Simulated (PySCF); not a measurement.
**NMR shielding calculation, with input and output: SiHBrF₂**

- system: SiHBrF₂, SMILES F[SiH](F)Br
- method: GIAO B97-2/def2-SVP NMR shielding, non-relativistic, gas phase (PySCF 2.14.0)

The geometry comes from this level: GFN2-xTB.

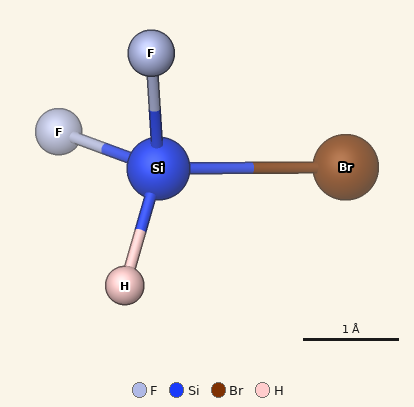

*The structure (ball-and-stick view, seen at an oblique angle).*

Results in brief

```csv
quantity,value
outcome,converged
total energy,−3064.164749 hartree
HOMO,−8.93 eV
LUMO,0.58 eV
dipole moment,1.58 D
"isotropic shielding, F",310.1 to 310.1 ppm
"isotropic shielding, Si",430.5 ppm
"isotropic shielding, Br",2561.7 ppm
"isotropic shielding, H",26.8 ppm
hardware,"1 CPU thread, shared host"
wall time,6.8 s
peak memory,0.38 GiB
```

Remarks

Settings chosen away from the usual ones: B97-2/def2-SVP. Spin–orbit coupling is left out, which matters for the heavy atoms.

Input
```
{"job": {"kind": "nmr", "xc": "B97-2", "basis": "def2-SVP", "pop": true}, "charge": 0, "multiplicity": 1}
F     -0.680383     1.253572    -0.695840
Si    -0.110639    -0.000683     0.088241
F     -0.670135    -1.237407    -0.730320
Br     2.047504     0.009691    -0.119732
H     -0.577725    -0.022321     1.440466
```

The first line tells a small driver script what to run in PySCF; the rest is the geometry in Å.

Launched with:
```bash
OMP_NUM_THREADS=1 python <driver script> task.json out
```

The program's output
```
coarse grid: 26816 points
cycle   1  E = -3064.0616965563  dE = -6.601e-01  |g| = 7.631e-01  |ddm| = 2.307e+00
cycle   2  E = -3063.9278621269  dE =  1.338e-01  |g| = 1.188e+00  |ddm| = 1.435e+00
cycle   3  E = -3064.1645258443  dE = -2.367e-01  |g| = 3.708e-02  |ddm| = 8.664e-01
cycle   4  E = -3064.1647543169  dE = -2.285e-04  |g| = 2.478e-02  |ddm| = 7.812e-02
cycle   5  E = -3064.1648822988  dE = -1.280e-04  |g| = 2.614e-03  |ddm| = 2.852e-02
cycle   6  E = -3064.1648837731  dE = -1.474e-06  |g| = 4.852e-04  |ddm| = 2.926e-03
final grid: 53584 points
cycle   7  E = -3064.1647492009  dE = -2.307e-08  |g| = 4.685e-04  |ddm| = 1.091e-03
cycle   8  E = -3064.1647491909  dE =  9.984e-09  |g| = 5.091e-04  |ddm| = 1.089e-03
cycle   9  E = -3064.1647492680  dE = -7.707e-08  |g| = 5.516e-05  |ddm| = 5.993e-04
cycle  10  E = -3064.1647492684  dE = -4.602e-10  |g| = 6.598e-06  |ddm| = 4.903e-05
```

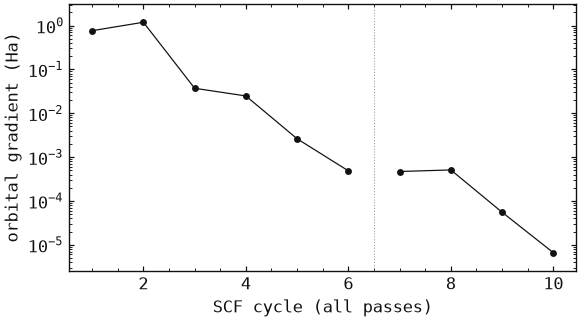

*Convergence of the self-consistent field: orbital gradient against the SCF cycle. The dotted line marks the change from a coarse to the final integration grid.*

The first 6 cycles use a coarse grid, the final grid takes over at cycle 7, and the field converges after 10 cycles in all.

```
converged SCF energy = -3064.1647492684

GIAO shielding tensors (ppm)
atom      isotropic    diamagn.    paramagn.     s11        s22        s33       span
  0 F      310.120     466.894    -156.774    250.935    312.316    367.110    116.175
  1 Si     430.489     878.466    -447.978    403.012    423.221    465.233     62.221
  2 F      310.057     466.903    -156.845    250.854    312.356    366.962    116.108
  3 Br    2561.668    3124.786    -563.118   2332.091   2398.717   2954.195    622.104
  4 H       26.775      29.187      -2.412     22.334     23.803     34.189     11.854
```

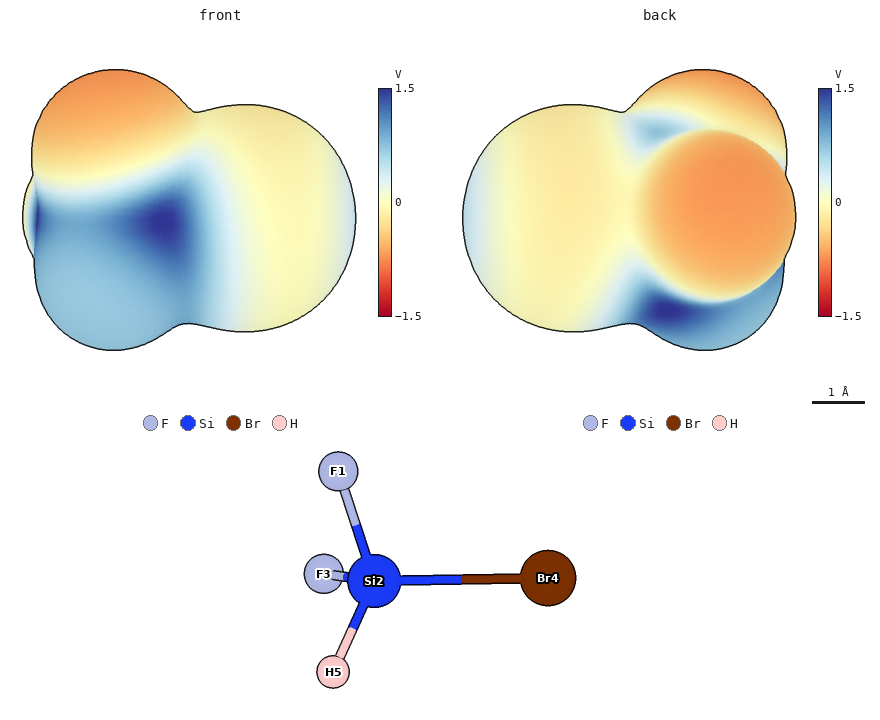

*The molecular electrostatic potential painted on the density surface at 0.001 e/bohr³, seen at a tilt and from behind; red is negative and blue positive. The bare structure is drawn below in the same view.*

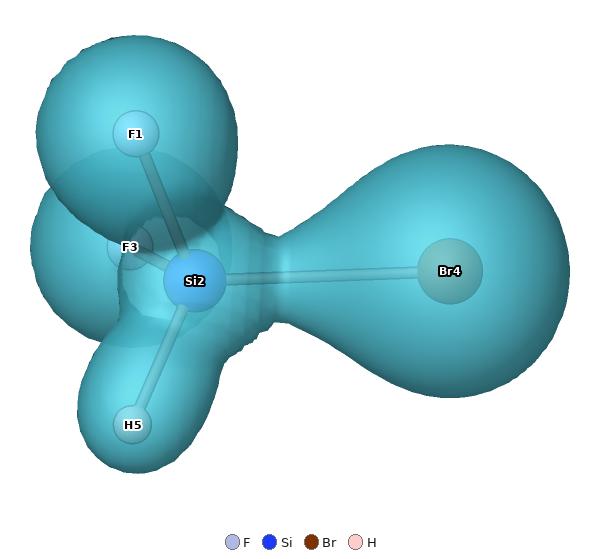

*Isosurface of the total electron density at 0.5 e/Å³ (cyan), seen face on.*

At this value the surface is in one piece. On the grid the lowest density along these lines, outside the cores, is 0.93 e/Å³ (Si–F, 1.59 Å), 0.64 e/Å³ (Si–Br, 2.17 Å) and 0.86 e/Å³ (Si–H, 1.43 Å).

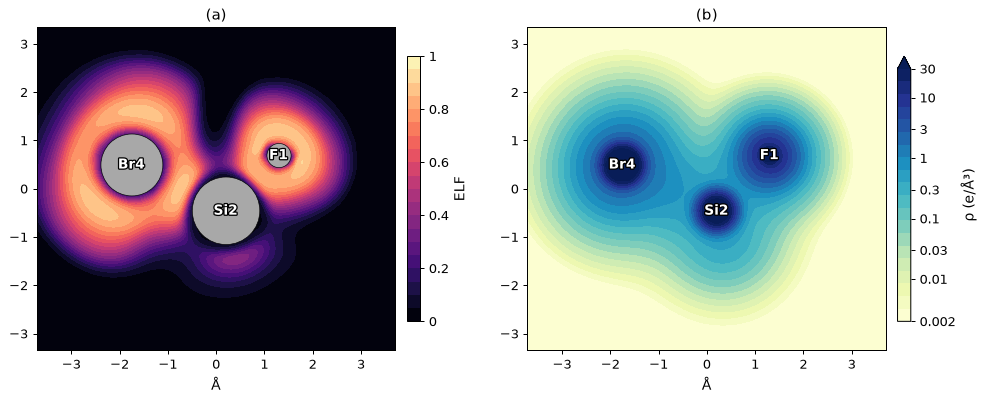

*(a) electron localisation function; (b) total electron density on the plane of atoms F1, Si2 and Br4. Grey discs, where drawn, cover atomic cores.*

Hardware used: one thread of Arm Neoverse V1. The machine was shared with other jobs.
